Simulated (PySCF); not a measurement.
**triplet C3H3N3 at 6 levels**

Wanted: a comparison of 6 runs (UHF/STO-3G, UHF/3-21G, UB2PLYP/6-31G*, UBHLYP/6-31G*, UPBE0/6-31G*, USCS-MP2/6-31G*) of triplet C3H3N3. 

Program for the calculation: PySCF 2.14.0.

1 further run of the same task is left out (set aside as unsound or not needed).

**1. The structure to begin with**

The species is C3H3N3 (9 atoms), meant as a triplet with charge 0. As SMILES of the parent species, `c1ncncn1`. Geometry: relaxed at GFN2-xTB. That shape belongs to the parent species and isn't relaxed for this state.

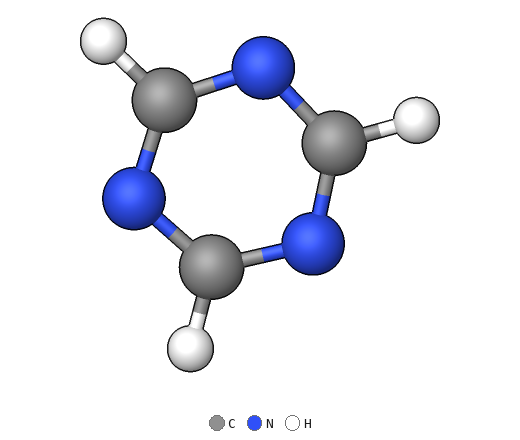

Viewed from a chosen angle; carbon grey, nitrogen blue, hydrogen white.

**2. The energy at UHF/STO-3G (run 1)**

input.xyz reads:

```xyz
9
C3H3N3
C      0.985250     0.343260    -0.751940
N      0.574610    -0.911470    -0.822830
C     -0.439880    -1.208230    -0.028220
N     -1.038010    -0.362240     0.793150
C     -0.544270     0.864390     0.781360
N      0.463950     1.273510     0.030200
H      1.814340     0.633060    -1.385380
H     -0.811590    -2.224970    -0.053710
H     -1.004390     1.592690     1.437370
```

job.py reads:

```python
from pyscf import gto, scf

mol = gto.M(
    atom='input.xyz',
    spin=2,
    charge=0,
    max_memory=1860,
    basis='sto-3g',
    verbose=4,
)

calc0 = scf.UHF(mol)
calc0.conv_tol = 1e-10
calc0.kernel()
if not calc0.converged:
    calc0 = calc0.newton().run(calc0.mo_coeff, calc0.mo_occ)

energy = calc0.e_tot
print('Final energy', energy)
```

Run with:

```
$ OMP_NUM_THREADS=1 python job.py
```

Log:

```text
PySCF version 2.14.0

[... 42 lines left out ...]
[... the frontier-level lines of each cycle are left out ...]
[... 1 line left out ...]
[... 1 line left out ...]
[... 126 lines left out ...]
converged SCF energy = -274.943191021904  <S^2> = 2.3037653  2S+1 = 3.1961009
Final energy -274.9431910219037
```

Run time: 0.72 s. Hardware: 1 thread of Intel Xeon Platinum 8488C (Sapphire Rapids), shared host; peak memory 0.1 GiB.

**3. The energy at UHF/3-21G (run 2)**

input.py reads:

```python
from pyscf import gto, scf

molecule = gto.M(
    atom=[
    ('C', (0.985250, 0.343260, -0.751940)),
    ('N', (0.574610, -0.911470, -0.822830)),
    ('C', (-0.439880, -1.208230, -0.028220)),
    ('N', (-1.038010, -0.362240, 0.793150)),
    ('C', (-0.544270, 0.864390, 0.781360)),
    ('N', (0.463950, 1.273510, 0.030200)),
    ('H', (1.814340, 0.633060, -1.385380)),
    ('H', (-0.811590, -2.224970, -0.053710)),
    ('H', (-1.004390, 1.592690, 1.437370)),
],
    charge=0,
    verbose=4,
    max_memory=1860,
    basis='3-21g',
    spin=2,
)

mf = scf.UHF(molecule)
mf.conv_tol = 1e-10
mf.kernel()
if not mf.converged:
    mf = mf.newton().run(mf.mo_coeff, mf.mo_occ)

e_final = mf.e_tot
print('Final energy', e_final)
```

Run with:

```
$ OMP_NUM_THREADS=1 python input.py
```

Log:

```text
PySCF version 2.14.0

[... 44 lines left out ...]
WARN: beta  nocc = 20  HOMO -0.253710327246359 >= LUMO -0.253677374884405
[... 81 lines left out ...]
SCF not converged.
[... 46 lines left out ...]
converged SCF energy = -276.912950656099  <S^2> = 2.0925617  2S+1 = 3.0610859
Final energy -276.9129506560992
```

Wall time 2 s (1 thread of Intel Xeon Platinum 8488C (Sapphire Rapids), shared host); peak memory 0.13 GiB.

Runs 3 to 5 aren't shown in full; the table further down has their settings and results.

**4. The energy at USCS-MP2/6-31G(d) (spherical functions) (run 6)**

run.py reads:

```python
from pyscf import gto, scf, mp

molecule = gto.M(
    atom='''
C      0.985250     0.343260    -0.751940
N      0.574610    -0.911470    -0.822830
C     -0.439880    -1.208230    -0.028220
N     -1.038010    -0.362240     0.793150
C     -0.544270     0.864390     0.781360
N      0.463950     1.273510     0.030200
H      1.814340     0.633060    -1.385380
H     -0.811590    -2.224970    -0.053710
H     -1.004390     1.592690     1.437370
''',
    basis='6-31g*',
    charge=0,
    spin=2,
    verbose=4,
    max_memory=1860,
)

mf = scf.UHF(molecule)
mf.conv_tol = 1e-10
mf.kernel()
if not mf.converged:
    mf = mf.newton().run(mf.mo_coeff, mf.mo_occ)

pt = mp.MP2(mf, frozen=6).run()
e_tot = mf.e_tot + 1.2 * pt.e_corr_os + pt.e_corr_ss / 3
print('E(%s) = %.9f' % ('SCS-MP2', e_tot))
```

Run with:

```
$ OMP_NUM_THREADS=1 python run.py
```

Log:

```text
PySCF version 2.14.0

[... 44 lines left out ...]
WARN: beta  nocc = 20  HOMO -0.259510615921174 >= LUMO -0.259478954919847
[... 81 lines left out ...]
SCF not converged.
[... 48 lines left out ...]
converged SCF energy = -278.503233117182  <S^2> = 2.0599619  2S+1 = 3.0397117
[... 1 line left out ...]
******** <class 'pyscf.mp.ump2.UMP2'> ********
nocc = (np.int64(16), np.int64(14)), nmo = (84, 84)
frozen orbitals 6
E(UMP2) = -279.341479271625  E_corr = -0.838246154442702
E(SCS-UMP2) = -279.302947490573  E_corr = -0.799714373390768
E_corr(same-spin) = -0.237901167623624
E_corr(oppo-spin) = -0.600344986819078
E(SCS-MP2) = -279.302947491
```

Wall time 8.7 s (1 thread of Intel Xeon Platinum 8488C (Sapphire Rapids), shared host); peak memory 0.24 GiB.

**5. The series**

| run | level | frozen core orbitals | integration grid | energy (Eh) | dipole moment (D) of the reference | HOMO energy (eV) | LUMO energy (eV) | wall time |
| --- | --- | --- | --- | --- | --- | --- | --- | --- |
| 1 | UHF/STO-3G | – | – | -274.943191 | 0.44 | -4.47 | 1.06 | 0.72 s |
| 2 | UHF/3-21G | – | – | -276.912951 | 0.27 | -6.17 | -1.51 | 2 s |
| 3 | UB2PLYP/6-31G* (spherical functions) | 6 | 5 | -279.910720 | 0.19 | -4.34 | -4.28 | 66 s |
| 4 | UBHLYP/6-31G* (spherical functions) | – | 5 | -280.019702 | 0.21 | -4.40 | – | 61 s |
| 5 | UPBE0/6-31G* (spherical functions) | – | 5 | -279.879936 | 0.31 | -3.47 | – | 94 s |
| 6 | USCS-MP2/6-31G* (spherical functions) | 6 | – | -279.302947 | 0.07 | -6.15 | -1.62 | 8.7 s |

**6. What came out**

| quantity | value |
| --- | --- |
| run 6: total energy | -279.30295 Eh |
| run 6: dipole moment (Hartree–Fock density) | 0.07 D |
| run 6: HOMO energy (Hartree–Fock orbitals) (highest over α and β) | -6.15 eV |
| run 6: LUMO energy (Hartree–Fock orbitals) (lowest over α and β) | -1.62 eV |
| run 6: correlation energy (6 core orbitals frozen) | -799.7 mEh |
| run 6: ⟨S²⟩ of the reference determinant | 2.060 |

What this shows: Over runs 1, 2, 3, 4, 5 the dipole moment (its size) runs from 0.19 D (UB2PLYP/6-31G*) to 0.44 D (UHF/STO-3G). The two ends differ in method and basis. The two dipoles point in opposite directions. A double hybrid's value is that of its SCF part. Totals of different functionals can't be ranked against each other. In run 1 the basis is minimal, so the values are rough. Spin contamination of the reference: run 1 ⟨S²⟩ = 2.30. All runs together took 3.9 min, the longest 94 s.
